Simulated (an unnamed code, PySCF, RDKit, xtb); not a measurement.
# C2H8CaSi: from the formula to a structure, part 3 of 3

Given the formula C2H8CaSi and nothing else, which arrangement of the atoms is the most stable in the gas at 298.15 K, and what are its properties?

xtb, the unnamed code and PySCF; isolated molecules. Earlier steps stand in the parts before.

## 16. Electronic excitations (TD-CAM-B3LYP/def2-SVPD)

An in-house driver calls PySCF's response routines at TD-CAM-B3LYP/def2-SVPD; it has no typed input.

Log:

```text
coarse grid: 11184 points
cycle   1  E = -1047.7079681549  dE = -1.651e-02  |g| = 4.922e-01  |ddm| = 4.099e+00
cycle   2  E = -1047.7126255465  dE = -4.657e-03  |g| = 4.939e-01  |ddm| = 1.344e+00
cycle   3  E = -1047.7823093004  dE = -6.968e-02  |g| = 4.622e-02  |ddm| = 6.906e-01
cycle   4  E = -1047.7831574402  dE = -8.481e-04  |g| = 2.310e-02  |ddm| = 1.142e-01
cycle   5  E = -1047.7833589732  dE = -2.015e-04  |g| = 5.055e-03  |ddm| = 4.272e-02
cycle   6  E = -1047.7833823001  dE = -2.333e-05  |g| = 1.514e-03  |ddm| = 1.759e-02
cycle   7  E = -1047.7833856004  dE = -3.300e-06  |g| = 5.040e-04  |ddm| = 7.959e-03
final grid: 90392 points
cycle   8  E = -1047.8278162195  dE = -1.358e-05  |g| = 2.281e-03  |ddm| = 3.677e-02
cycle   9  E = -1047.8278163767  dE = -1.572e-07  |g| = 2.214e-03  |ddm| = 6.716e-03
cycle  10  E = -1047.8278176554  dE = -1.279e-06  |g| = 1.423e-04  |ddm| = 2.526e-03
cycle  11  E = -1047.8278176626  dE = -7.195e-09  |g| = 1.060e-04  |ddm| = 4.235e-04
cycle  12  E = -1047.8278176662  dE = -3.671e-09  |g| = 1.547e-05  |ddm| = 1.591e-04
cycle  13  E = -1047.8278176665  dE = -2.626e-10  |g| = 6.233e-06  |ddm| = 5.417e-05
converged SCF energy = -1047.8278176665

Static polarisability (au): isotropic 93.072, principal 80.477 83.744 114.996

Singlet excitations
state   eV       nm        f      main configurations
  1   3.4965    354.6   0.02978   H->L 0.88
  2   4.1318    300.1   0.02403   H-1->L 0.85
  3   4.2158    294.1   0.00417   H->L+1 0.50, H->L+2 0.19, H->L+3 0.17
  4   4.4968    275.7   0.03961   H->L+2 0.45, H->L+1 0.27, H->L+4 0.11
  5   4.7012    263.7   0.07279   H->L+3 0.57, H-1->L+1 0.11, H->L+1 0.10
  6   4.7510    261.0   0.00419   H->L+4 0.39, H->L+5 0.17, H->L+6 0.14
  7   4.8459    255.9   0.02445   H-1->L+1 0.20, H->L+6 0.19, H->L+4 0.14
  8   5.1029    243.0   0.02361   H-1->L+2 0.46, H->L+6 0.11, H-1->L+4 0.10

Triplet excitations (Tamm-Dancoff, eV): 3.1321 3.7921 4.0879
```

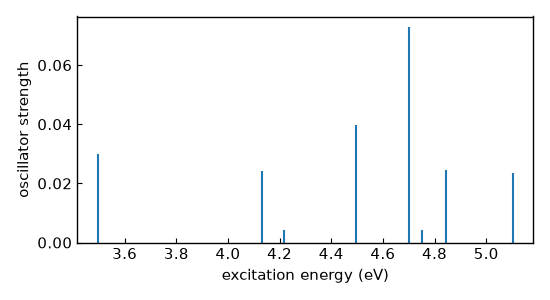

Vertical excitations as sticks.

The roots found:

```csv
excited state,energy (eV),strength
1,3.497,0.0298
2,4.132,0.0240
3,4.216,0.0042
4,4.497,0.0396
5,4.701,0.0728
6,4.751,0.0042
7,4.846,0.0244
8,5.103,0.0236
```

## 17. NMR shieldings (GIAO PBE0/pcSseg-1)

An in-house driver calls PySCF's response routines at GIAO PBE0/pcSseg-1; it has no typed input.

Log:

```text
coarse grid: 11184 points
cycle   1  E = -1047.4695016692  dE = -5.780e-02  |g| = 5.835e-01  |ddm| = 3.365e+00
cycle   2  E = -1047.3987673637  dE =  7.073e-02  |g| = 7.512e-01  |ddm| = 1.475e+00
cycle   3  E = -1047.5644890948  dE = -1.657e-01  |g| = 7.894e-02  |ddm| = 9.852e-01
cycle   4  E = -1047.5662033337  dE = -1.714e-03  |g| = 3.272e-02  |ddm| = 1.145e-01
cycle   5  E = -1047.5664729766  dE = -2.696e-04  |g| = 7.155e-03  |ddm| = 3.420e-02
cycle   6  E = -1047.5664901933  dE = -1.722e-05  |g| = 1.160e-03  |ddm| = 1.060e-02
cycle   7  E = -1047.5664906836  dE = -4.903e-07  |g| = 3.405e-04  |ddm| = 2.242e-03
final grid: 90392 points
cycle   8  E = -1047.5755134595  dE = -1.300e-05  |g| = 6.143e-03  |ddm| = 1.417e-02
cycle   9  E = -1047.5755073921  dE =  6.067e-06  |g| = 7.695e-03  |ddm| = 1.205e-02
cycle  10  E = -1047.5755228929  dE = -1.550e-05  |g| = 5.252e-04  |ddm| = 7.184e-03
cycle  11  E = -1047.5755229510  dE = -5.814e-08  |g| = 2.235e-04  |ddm| = 7.337e-04
cycle  12  E = -1047.5755229641  dE = -1.309e-08  |g| = 2.572e-05  |ddm| = 2.136e-04
cycle  13  E = -1047.5755229643  dE = -1.833e-10  |g| = 8.685e-06  |ddm| = 3.999e-05
converged SCF energy = -1047.5755229643

GIAO shielding tensors (ppm)
atom      isotropic    diamagn.    paramagn.     s11        s22        s33       span
  0 C      184.767     252.696     -67.929    177.162    183.848    193.291     16.128
  1 C      172.858     254.828     -81.970    141.183    174.708    202.683     61.500
  2 Ca     912.068    1420.388    -508.320    671.213    787.771   1277.221    606.008
  3 Si     368.831     879.208    -510.377    291.933    355.721    458.840    166.907
  4 H       31.002      30.922       0.080     27.059     29.074     36.873      9.814
  5 H       31.109      28.273       2.836     26.755     28.037     38.535     11.781
  6 H       31.074      28.688       2.387     27.289     28.227     37.708     10.419
  7 H       27.330      30.321      -2.991     23.639     27.664     30.686      7.047
  8 H       26.805      28.891      -2.086     23.797     25.453     31.167      7.369
  9 H       31.342      30.844       0.497     28.014     28.586     37.425      9.412
 10 H       32.066      31.966       0.100     28.489     30.750     36.959      8.470
 11 H       25.651      27.045      -1.394     22.086     22.992     31.875      9.788
```

Isotropic shieldings (absolute, not shifts):

```csv
atoms,shielding (ppm)
C1,184.8
C2,172.9
Ca3,912.1
Si4,368.8
H5,31.00
H6,31.11
H7,31.07
H8,27.33
H9,26.81
H10,31.34
H11,32.07
H12,25.65
```

## 18. The cation at the same geometry (PBE0/def2-TZVPD)

File input.yaml:

```yaml
crystal:
  periodic: [false, false, false]
  atoms:
    - {symbol: C, position_ang: [-1.697959, -1.761018, 0.990676]}
    - {symbol: C, position_ang: [-0.483744, 0.723369, -0.798709]}
    - {symbol: Ca, position_ang: [1.922713, 0.485766, -0.880614]}
    - {symbol: Si, position_ang: [-0.680966, -1.067025, -0.446679]}
    - {symbol: H, position_ang: [-1.445833, -1.255841, 1.930552]}
    - {symbol: H, position_ang: [-1.523910, -2.835123, 1.123830]}
    - {symbol: H, position_ang: [-2.767908, -1.606943, 0.807748]}
    - {symbol: H, position_ang: [0.775225, -1.531406, -0.110915]}
    - {symbol: H, position_ang: [-0.946886, -1.853764, -1.690829]}
    - {symbol: H, position_ang: [-1.111607, 1.059198, -1.631380]}
    - {symbol: H, position_ang: [-0.704663, 1.358006, 0.074657]}
    - {symbol: H, position_ang: [3.581399, 1.607080, -0.502296]}
basis:
  gaussian:
    orbitals: def2-TZVPD
total_charge: 1
magnetization:
  spin_polarized: true
  initial_magnetization: 1
hamiltonian:
  xc: pbe0
```

Run with:

```console
$ dft run input.yaml --threads 2 --pin off --max-ram 4350MiB --events-out events.jsonl --progress --plain --runs-dir runs
```

Log (excerpt; [...] marks lines left out):

```text
Warning: RAYON_NUM_THREADS=2 ignored (pool sized by the plan → 2); use --threads N
[... 2 set-up lines as earlier in the session ...]
[...]
1451 factors; their error is unknown
[...]
mean field -28502.34622352 eV, -1047.4419041303 hartree, gradient 3.5e-5 eV, S^2 0.767152; 0 other end points of the search recorded, 0 dependent functions left out
reference -28502.34627934 eV, -1047.4419061816 hartree; 27, 26 occupied and 198, 199 virtual orbitals, 1451 factors
Total energy: -28502.34627934 eV, -1047.4419061816 hartree
```

Run time: 13 s. Hardware: 2 threads of Arm Neoverse V2, shared host; peak memory 0.81 GiB.

Difference from the parent: 7.44 eV.

## 19. The anion at the same geometry (PBE0/def2-TZVPD)

File input.yaml:

```yaml
crystal:
  periodic: [false, false, false]
  atoms:
    - symbol: C
      position_ang: [-1.697959, -1.761018, 0.990676]
    - symbol: C
      position_ang: [-0.483744, 0.723369, -0.798709]
    - symbol: Ca
      position_ang: [1.922713, 0.485766, -0.880614]
    - symbol: Si
      position_ang: [-0.680966, -1.067025, -0.446679]
    - symbol: H
      position_ang: [-1.445833, -1.255841, 1.930552]
    - symbol: H
      position_ang: [-1.523910, -2.835123, 1.123830]
    - symbol: H
      position_ang: [-2.767908, -1.606943, 0.807748]
    - symbol: H
      position_ang: [0.775225, -1.531406, -0.110915]
    - symbol: H
      position_ang: [-0.946886, -1.853764, -1.690829]
    - symbol: H
      position_ang: [-1.111607, 1.059198, -1.631380]
    - symbol: H
      position_ang: [-0.704663, 1.358006, 0.074657]
    - symbol: H
      position_ang: [3.581399, 1.607080, -0.502296]
basis:
  gaussian: {orbitals: def2-TZVPD}
total_charge: -1
magnetization: {spin_polarized: true, initial_magnetization: 1}
hamiltonian: {xc: {name: PBE0}}
scf: {lower_state_search: off}
```

Run with:

```console
$ dft run input.yaml --threads 2 --pin off --max-ram 4350MiB --events-out events.jsonl --progress --plain --runs-dir runs
```

Log (excerpt; [...] marks lines left out):

```text
Warning: RAYON_NUM_THREADS=2 ignored (pool sized by the plan → 2); use --threads N
[... 2 set-up lines as earlier in the session ...]
[...]
1451 factors; their error is unknown
[...]
mean field -28510.01240984 eV, -1047.7236312812 hartree, gradient 4.9e-6 eV, S^2 0.750616; 0 other end points of the search recorded, 0 dependent functions left out
reference -28510.01246238 eV, -1047.7236332119 hartree; 28, 27 occupied and 197, 198 virtual orbitals, 1451 factors
Total energy: -28510.01246238 eV, -1047.7236332119 hartree
Checks for a lower state left out: stability, starts, cluster_reference, orbital_swaps, neighbouring_geometries, increment
```

Run time: 11 s. Hardware: 2 threads of Arm Neoverse V2, shared host; peak memory 0.73 GiB.

Parent less the species with the added electron: 0.23 eV.

## 20. The triplet at the same geometry (PBE0/def2-TZVPD)

File input.yaml:

```yaml
crystal:
  periodic: [false, false, false]
  atoms:
    - {symbol: C, position_ang: [-1.697959, -1.761018, 0.990676]}
    - {symbol: C, position_ang: [-0.483744, 0.723369, -0.798709]}
    - {symbol: Ca, position_ang: [1.922713, 0.485766, -0.880614]}
    - {symbol: Si, position_ang: [-0.680966, -1.067025, -0.446679]}
    - {symbol: H, position_ang: [-1.445833, -1.255841, 1.930552]}
    - {symbol: H, position_ang: [-1.523910, -2.835123, 1.123830]}
    - {symbol: H, position_ang: [-2.767908, -1.606943, 0.807748]}
    - {symbol: H, position_ang: [0.775225, -1.531406, -0.110915]}
    - {symbol: H, position_ang: [-0.946886, -1.853764, -1.690829]}
    - {symbol: H, position_ang: [-1.111607, 1.059198, -1.631380]}
    - {symbol: H, position_ang: [-0.704663, 1.358006, 0.074657]}
    - {symbol: H, position_ang: [3.581399, 1.607080, -0.502296]}
basis:
  gaussian:
    orbitals: def2-TZVPD
hamiltonian:
  xc: {name: PBE0}
magnetization:
  spin_polarized: true
  initial_magnetization: 2
```

Run with:

```console
$ dft run input.yaml --threads 2 --pin off --max-ram 4350MiB --events-out events.jsonl --progress --plain --runs-dir runs
```

Log (excerpt; [...] marks lines left out):

```text
Warning: RAYON_NUM_THREADS=2 ignored (pool sized by the plan → 2); use --threads N
[... 2 set-up lines as earlier in the session ...]
[...]
1451 factors; their error is unknown
[...]
mean field -28506.78867918 eV, -1047.6051613644 hartree, gradient 4.2e-5 eV, S^2 2.012750; 6 other end points of the search recorded, 0 dependent functions left out
reference -28506.78873697 eV, -1047.6051634883 hartree; 28, 26 occupied and 197, 199 virtual orbitals, 1451 factors
Total energy: -28506.78873697 eV, -1047.6051634883 hartree
```

Wall time 24 s (2 threads of Arm Neoverse V2, shared host); peak memory 0.84 GiB.

It lies 2.99 eV above the singlet.

## 21. Summary of results

The summary covers parts 1 to 3.

| quantity | value |
| --- | --- |
| lowest structure found | [CH3][SiH]1[H][CaH][CH2]1 ‡, singlet, C1 |
| next finalist | [CH2]1[SiH2][CH3][CaH]1 ‡, singlet, 2.8 kcal/mol higher in G |
| share at equilibrium, among the finalists | 99.0 % |
| funnel | 24 starts, 23 minima at GFN2-xTB, 16 screening runs, 3 rescued, 6 relaxed, 4 ranked |
| harmonic wavenumbers, lowest and highest (B3LYP/6-31G*) | 59 and 3122 cm⁻¹ |
| rotational constants, same geometry | 0.3138, 0.05106, 0.04809 cm⁻¹ |
| dipole moment (PBE0/def2-TZVPD) | 3.11 D |
| HOMO energy (PBE0/def2-TZVPD) | -5.71 eV |
| LUMO energy (PBE0/def2-TZVPD) | -1.30 eV |
| HOMO–LUMO gap (PBE0/def2-TZVPD) | 4.41 eV |
| lowest excitation (TD-CAM-B3LYP/def2-SVPD) | 3.50 eV (f = 0.030) |
| strongest of the states computed, same level | 4.70 eV (f = 0.073) |
| lowest triplet excitation, same level, Tamm-Dancoff | 3.13 eV |
| vertical ionisation energy | 7.44 eV |
| vertical electron affinity | 0.23 eV |
| vertical triplet less singlet | +2.99 eV |

What this shows: `[CH3][SiH]1[H][CaH][CH2]1` ‡ comes out lowest. The next finalist is drawn with the same bonds, or is the same ion pair with the metal elsewhere. B3LYP/6-31G*, HF/def2-SVP and MP2/def2-SVP already put its bonding pattern lowest among the structures in one piece. The search is not exhaustive (a finite list of starts, one conformer a finalist), so a lower isomer can't be ruled out. Patterns outside the rules of the enumeration were met only by chance. Bonds to the alkali or alkaline-earth atom are largely ionic, and its place along soft bends is ill-defined.

‡ marks the bonded skeleton alone, with all bonds drawn single: no Lewis structure was assigned that passes a check against the bond lengths.
